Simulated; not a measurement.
# Si on the N site in BN: how the atoms around it move

Si on the N site in BN, a crystal with space group P6₃mc: charge state −1, in a supercell of 128 atoms. The atoms were relaxed with r²SCAN.

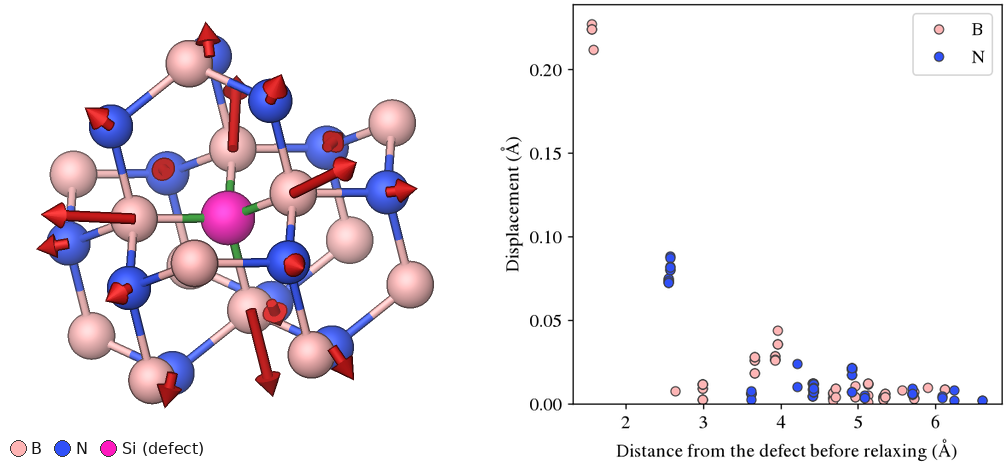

Left: the surroundings of the defect before relaxing, with arrows 7 times as long as the displacements. Right: how far each other atom moves.

The nearest neighbours of the Si atom are four B. Their distance from it grows from 1.56 to 1.79 Å on average. The largest displacement of another atom is 0.23 Å; beyond 4.9 Å, half the shortest distance between a defect and its periodic image, no atom moves by more than 0.02 Å.

Measured cost: 3.4 min on 4 threads of Arm Neoverse V1, shared host (relaxation of atoms, r2SCAN, SiB64N63, 128 atoms, charge -1, k-mesh 1×1×1, cutoff 500 eV).
